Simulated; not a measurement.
# C4H4NS (charge -1): harmonic frequencies at the relaxed geometry

At which frequencies does C4H4NS (charge -1) vibrate? The task is harmonic frequencies at the relaxed geometry, for C4H4NS (charge -1). SMILES: N#CC1([S-])CC1.

Program: an electronic-structure code, driven from Python. Level of theory: PBE/def2-SVP. These are calculated values, not measurements.

## Step 1: Starting point

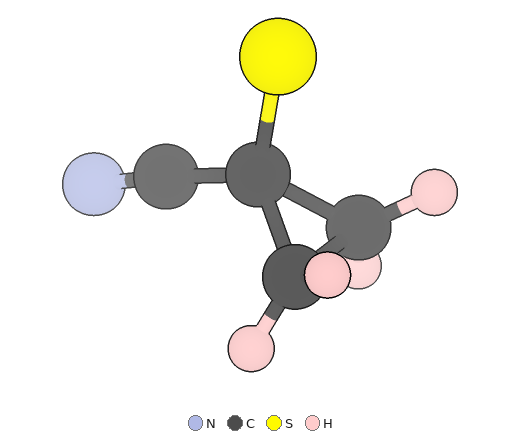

The structure that the script starts from, seen from a chosen angle (nitrogen light blue, carbon dark grey, sulfur yellow, hydrogen pink).

The script holds or builds the structure itself.

## Step 2: The code

c4h4ns_freq.py reads:

```python
"""Vibrations and zero-point energy of C4H4NS(-)."""

import dft as az
from ase import Atoms
from ase.thermochemistry import IdealGasThermo
import numpy as np

atoms = Atoms(["N", "C", "C", "S", "C", "C", "H", "H", "H", "H"], positions=[
    [2.7979, 0.0567, -0.4747],
    [1.7267, 0.1872, -0.038],
    [0.3604, 0.2974, 0.4247],
    [0.0739, 1.195, 1.9859],
    [-0.7448, 0.431, -0.5982],
    [-0.589, -0.8506, 0.1671],
    [-0.4742, 0.4347, -1.6475],
    [-1.5997, 1.0578, -0.3703],
    [-0.2125, -1.7182, -0.3619],
    [-1.3385, -1.0909, 0.9129],
])
mol = az.Crystal.molecule_from_ase(atoms)

calc = (
    mol.calculation()
    .basis(gaussian="def2-SVP")
    .functional("pbe")
    .charge(-1)
)
symbols = [site.symbol for site in mol.cartesian_sites]
start = np.array([site.position_ang for site in mol.cartesian_sites], dtype=float)
report = calc.relax(force_tolerance=0.003, max_steps=100).run(threads=1).report
end = np.array(report["positions_ang"])

print("final positions (A) and the move of each atom")
for symbol, xyz, old in zip(symbols, end, start):
    print(f"{symbol:2s} {xyz[0]:10.5f} {xyz[1]:10.5f} {xyz[2]:10.5f}   {np.linalg.norm(xyz - old):7.4f}")

# same settings at the minimum
minimum = az.Crystal.molecule()
for symbol, place in zip(symbols, end):
    minimum = minimum.atom(symbol, place.tolist())
vibrating = (
    minimum.calculation()
    .basis(gaussian="def2-SVP")
    .functional("pbe")
    .charge(-1)
    .phonons(temperatures=(298.15, 498.15, 100))
)
vib = vibrating.run(threads=1).report["vibrations"]
sums = vib["harmonic_sums"]
modes = [m["omega_inv_cm"] for m in sums["modes_at_gamma"] if m["rigid_motion"] == "no"]
for number, w in enumerate(modes, start=1):
    print(f"mode {number:2d} {w:9.1f} 1/cm {w / 8065.544 * 1000:8.2f} meV")
print("imaginary modes:", sum(w < 0 for w in modes), " zero-point energy:", round(sums["zero_point_energy_ev"], 4), "eV")
# rigid rotor and ideal gas, symmetry number taken as one
gas = IdealGasThermo(vib_energies=[w / 8065.544 for w in modes if w > 0], geometry="linear" if len(modes) == 3 * len(symbols) - 5 else "nonlinear",
                     atoms=Atoms(symbols, positions=end), symmetrynumber=1, spin=0.0)
print(f"H(298 K) - E = {gas.get_enthalpy(298.15, verbose=False):.4f} eV")
print(f"S(298 K, 1 bar) = {96485.33 * gas.get_entropy(298.15, 1e5, verbose=False):.1f} J/(mol K) with symmetry number 1")

# all hydrogen replaced by deuterium
heavier = vibrating.phonons(masses={"H": 2.014102}).run(threads=1).report["vibrations"]["harmonic_sums"]
print("deuterated (1/cm):", " ".join(f"{m['omega_inv_cm']:.0f}" for m in heavier["modes_at_gamma"] if m["rigid_motion"] == "no"))
print("zero-point energy falls by", round(sums["zero_point_energy_ev"] - heavier["zero_point_energy_ev"], 4), "eV")
```

## Step 3: Running it

Run with:

```bash
$ python c4h4ns_freq.py
```

Output:

```text
final positions (A) and the move of each atom
N     2.79392    0.09245   -0.41396    0.0706
C     1.67964    0.18217   -0.03689    0.0473
C     0.31961    0.31036    0.45461    0.0522
S     0.16383    1.21302    1.99786    0.0925
C    -0.76597    0.40987   -0.63436    0.0469
C    -0.60963   -0.87611    0.13363    0.0469
H    -0.47215    0.42000   -1.69951    0.0541
H    -1.58321    1.09205   -0.35155    0.0424
H    -0.20759   -1.75632   -0.39983    0.0540
H    -1.31826   -1.08738    0.94999    0.0424
mode  1     172.2 1/cm    21.34 meV
mode  2     208.6 1/cm    25.87 meV
mode  3     271.3 1/cm    33.64 meV
mode  4     315.3 1/cm    39.09 meV
mode  5     501.9 1/cm    62.23 meV
mode  6     558.2 1/cm    69.20 meV
mode  7     561.4 1/cm    69.61 meV
mode  8     745.9 1/cm    92.49 meV
mode  9     765.3 1/cm    94.89 meV
mode 10     798.5 1/cm    99.00 meV
mode 11     863.7 1/cm   107.08 meV
mode 12     924.4 1/cm   114.61 meV
mode 13     970.5 1/cm   120.33 meV
mode 14     975.8 1/cm   120.99 meV
mode 15    1114.5 1/cm   138.18 meV
mode 16    1132.5 1/cm   140.41 meV
mode 17    1227.5 1/cm   152.19 meV
mode 18    1347.9 1/cm   167.12 meV
mode 19    1392.1 1/cm   172.60 meV
mode 20    2219.1 1/cm   275.14 meV
mode 21    3015.5 1/cm   373.87 meV
mode 22    3022.9 1/cm   374.79 meV
mode 23    3129.8 1/cm   388.05 meV
mode 24    3141.7 1/cm   389.53 meV
imaginary modes: 0  zero-point energy: 1.8211 eV
H(298 K) - E = 2.0092 eV
S(298 K, 1 bar) = 323.9 J/(mol K) with symmetry number 1
deuterated (1/cm): 169 184 249 283 497 514 522 544 638 662 731 765 795 896 896 954 995 1093 1255 2181 2205 2219 2336 2339
zero-point energy falls by 0.3381 eV
```

Run time: 3.4 min. Hardware: 1 thread of INTEL XEON PLATINUM 8581C at 2.10GHz (Emerald Rapids), shared host; peak memory 0.28 GiB.

## Step 4: What each run gave

From the records of these 3 runs:

| run | kind of run | energy from run 1 (eV) | SCF cycles in all | CPU time (s) |
| --- | --- | --- | --- | --- |
| 1 | relaxation | 0.0000 | 94 | 21 |
| 2 | phonons | 0.0000 | 439 | 93 |
| 3 | phonons | 0.0000 | 439 | 92 |

## Step 5: The relaxation of run 1, step by step

Step by step:

```
step  energy from step 1 (eV)  largest force component (eV/Å)
   1                   0.0000                          1.8460
   2                  -0.1616                          0.8082
   3                  -0.1781                          0.4725
   4                  -0.1863                          0.1700
   5                  -0.1866                          0.1193
   6                  -0.1881                          0.0121
   7                  -0.1881                          0.0059
   8                  -0.1881                          0.0010
```

Step 1 is the start.

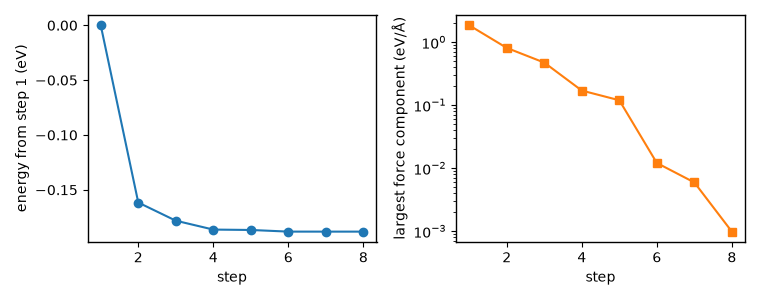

Energy and largest force along the relaxation.

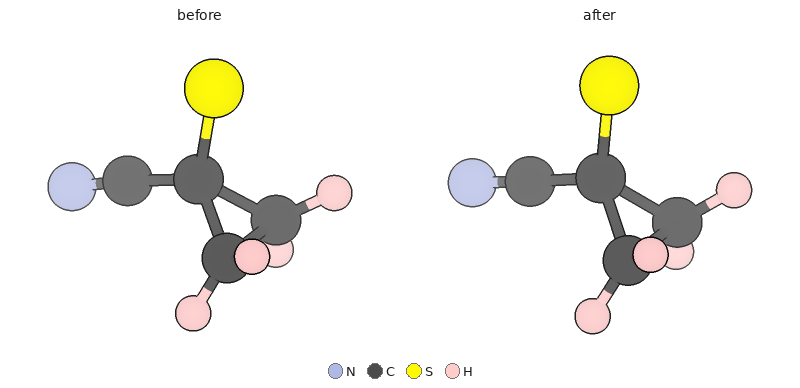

Before and after, at one scale.

Before: Bond lengths: N1–C2 1.164 Å, C2–C3 1.447 Å, C3–S4 1.823 Å, C3–C5 1.512 Å, C3–C6 1.512 Å, C5–C6 1.501 Å, C5–H7 1.084 Å, C5–H8 1.084 Å, C6–H9 1.084 Å, C6–H10 1.084 Å. Angles (14 of 19 angles, heavy atoms first): N1–C2–C3 176.0°, C2–C3–S4 117.4°, C2–C3–C5 118.7°, C2–C3–C6 118.7°, S4–C3–C5 114.9°, S4–C3–C6 114.9°, C5–C3–C6 59.5°, C3–C5–C6 60.2°, C3–C6–C5 60.2°, C3–C5–H7 118.2°, C3–C5–H8 119.0°, C6–C5–H7 118.1°, C6–C5–H8 117.9°, C3–C6–H9 118.2°.

After: Bond lengths: N1–C2 1.180 Å, C2–C3 1.452 Å, C3–S4 1.795 Å, C3–C5 1.541 Å, C3–C6 1.541 Å, C5–C6 1.506 Å, C5–H7 1.105 Å, C5–H8 1.101 Å, C6–H9 1.105 Å, C6–H10 1.101 Å. Angles (14 of 19 angles, heavy atoms first): N1–C2–C3 178.6°, C2–C3–S4 114.6°, C2–C3–C5 115.2°, C2–C3–C6 115.2°, S4–C3–C5 120.9°, S4–C3–C6 120.9°, C5–C3–C6 58.5°, C3–C5–C6 60.7°, C3–C6–C5 60.7°, C3–C5–H7 119.6°, C3–C5–H8 112.4°, C6–C5–H7 118.2°, C6–C5–H8 118.4°, C3–C6–H9 119.6°.

## Step 6: Harmonic frequencies

Frequencies (cm⁻¹; negative: imaginary): 172, 209, 271, 315, 502, 558, 561, 746, 765, 799, 864, 924, 971, 976, 1115, 1132, 1228, 1348, 1392, 2219, 3015, 3023, 3130, 3142.

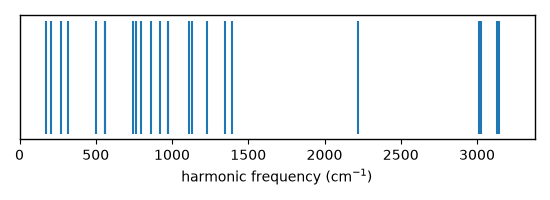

The harmonic frequencies as lines of equal height (no intensities).

## Step 7: Outcome

| quantity | value |
| --- | --- |
| runs compared | 3 |
| highest frequency | 3142 cm⁻¹ |
| imaginary modes | 0 |
| zero-point energy | 1.821 eV |

**Reading.** The dearest, run 2, took some 4.4 times as long as run 1. Run 1: After 7 moves the largest shift is 0.092 Å, of atom 4 (S). All frequencies are real, so the geometry is a minimum. The values are harmonic; measured fundamentals also hold anharmonic shifts, mostly downward for stretches. The frequencies are harmonic and unscaled, in a modest basis. The entropy takes a symmetry number of 1; a symmetric molecule's is lower by R ln(sigma). Anions want diffuse functions, which this basis lacks.
